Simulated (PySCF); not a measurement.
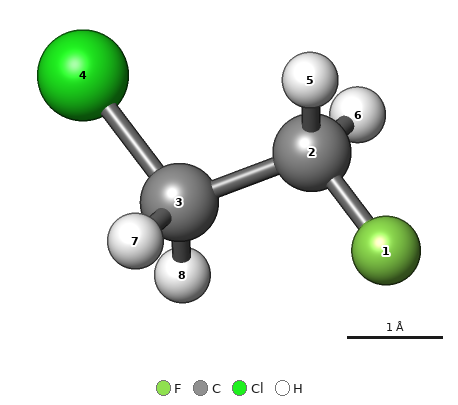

**Figure 1.** The input geometry (ball-and-stick view, seen at a tilt; atoms are numbered from 1 in the order of the input). Bond lengths as drawn: C–C 1.52 Å, C–Cl 1.78 Å, C–F 1.37 Å and C–H 1.09 Å.

**Run report: C2H4ClF, geometry relaxation**

- system: C2H4ClF
- method: PBE0-D3(BJ)/def2-SVP geometry optimisation from a GFN2-xTB Hessian, gas phase (PySCF 2.14.0)

Input
```
{"job": {"kind": "geom", "xc": "PBE0", "basis": "def2-SVP", "d3": "d3bj", "grid": 1, "maxiter": 40}, "charge": 0, "multiplicity": 1}
F     -1.587055    -0.873835    -0.080134
C     -0.743770     0.207578    -0.062856
C      0.691115    -0.282171     0.056536
Cl     1.785613     1.118031     0.072900
H     -0.903350     0.757066    -0.995836
H     -1.028823     0.826313     0.793763
H      0.958817    -0.909239    -0.794257
H      0.836509    -0.834331     0.985319
```

The first line tells a small driver script what to run in PySCF; the rest is the geometry in Å.

Run as:
```bash
OMP_NUM_THREADS=1 python <driver script> task.json out
```

The program's output
```
step      E/eV     max force
  0    -17361.82806   0.6498
  1    -17361.84596   0.1089
  2    -17361.84651   0.0114
```

Trajectory as extended XYZ (Å, eV, eV/Å), 3 frames, from step=0 to step=2
```
8
Properties=species:S:1:pos:R:3:forces:R:3 step=0 energy=-17361.82806
F    -1.5871   -0.8738   -0.0801    0.0230  -0.2770   0.0130
C    -0.7438    0.2076   -0.0629   -0.0790  -0.5530   0.0170
C     0.6911   -0.2822    0.0565   -0.3970   0.5120  -0.0500
Cl    1.7856    1.1180    0.0729    0.0840   0.0800   0.0030
H    -0.9034    0.7571   -0.9958    0.1640   0.3120  -0.1490
H    -1.0288    0.8263    0.7938    0.1430   0.3240   0.1450
H     0.9588   -0.9092   -0.7943    0.0430  -0.2060  -0.1780
H     0.8365   -0.8343    0.9853    0.0190  -0.1920   0.1990
8
Properties=species:S:1:pos:R:3:forces:R:3 step=1 energy=-17361.84596
F    -1.5759   -0.9003   -0.0740    0.0140   0.0370  -0.0020
C    -0.7532    0.1950   -0.0633    0.0350   0.1010   0.0070
C     0.6794   -0.2734    0.0548    0.0370  -0.1020   0.0090
Cl    1.7790    1.1256    0.0763   -0.0260   0.0020  -0.0030
H    -0.8887    0.7725   -0.9946   -0.0240  -0.0500   0.0250
H    -1.0113    0.8474    0.7896   -0.0190  -0.0570  -0.0290
H     0.9520   -0.9139   -0.7969   -0.0100   0.0340   0.0280
H     0.8279   -0.8435    0.9838   -0.0080   0.0340  -0.0340
8
Properties=species:S:1:pos:R:3:forces:R:3 step=2 energy=-17361.84651
F    -1.5756   -0.8970   -0.0787    0.0010  -0.0010   0.0020
C    -0.7510    0.1971   -0.0628    0.0000  -0.0070  -0.0090
C     0.6803   -0.2756    0.0556    0.0000   0.0040  -0.0020
Cl    1.7771    1.1258    0.0717    0.0000   0.0020   0.0010
H    -0.8881    0.7736   -0.9929    0.0000  -0.0040   0.0040
H    -1.0135    0.8424    0.7918   -0.0020   0.0010   0.0030
H     0.9510   -0.9160   -0.7950    0.0000   0.0030   0.0010
H     0.8289   -0.8408    0.9858    0.0020   0.0010   0.0000
```

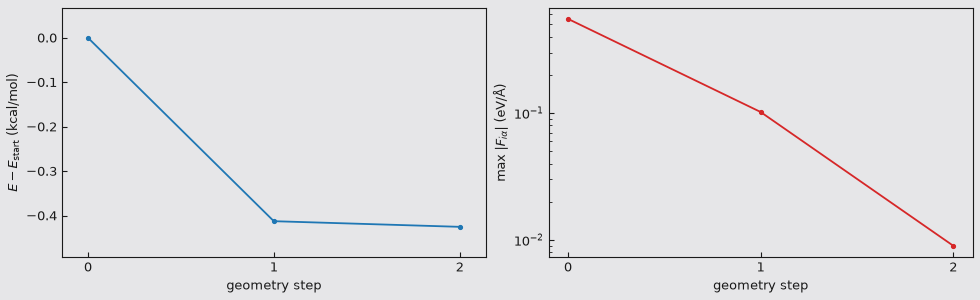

**Figure 2.** Progress of the relaxation, step by step (steps are counted from 0).

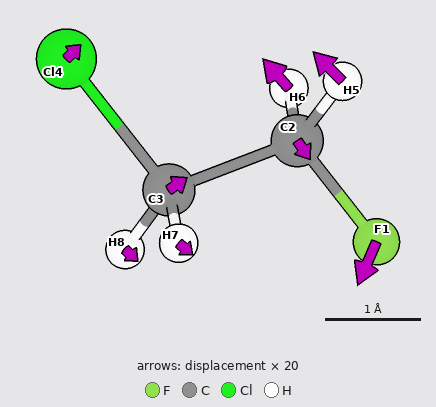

**Figure 3.** The starting structure with the displacements as pink arrows, magnified 20 times (ball-and-stick view, seen at a tilt). The two geometries are laid on each other by the best rigid fit. After 2 geometry steps the energy has fallen by 0.43 kcal/mol. The largest force component goes from 0.55 to 0.009 eV/Å. F1 moves most after the best rigid fit: 0.026 Å. By element the largest moves are F 0.026 Å, H 0.023 Å, C 0.013 Å, Cl 0.012 Å. Distances before and after: C2–C3 1.521 → 1.512 Å, C2–H5 1.094 → 1.103 Å. Among the angles that change: F1–C2–H5 107.2° → 109.4°. (Atoms are counted from 1 in the order of the input.)

Results in brief

- outcome: converged
- total energy: −638.036096 hartree
- hardware: 1 CPU thread, shared host
- wall time: 5.9 s
- peak memory: 0.32 GiB

Hardware used: one thread of Intel Xeon at 2.6 GHz. The machine was shared with other jobs.
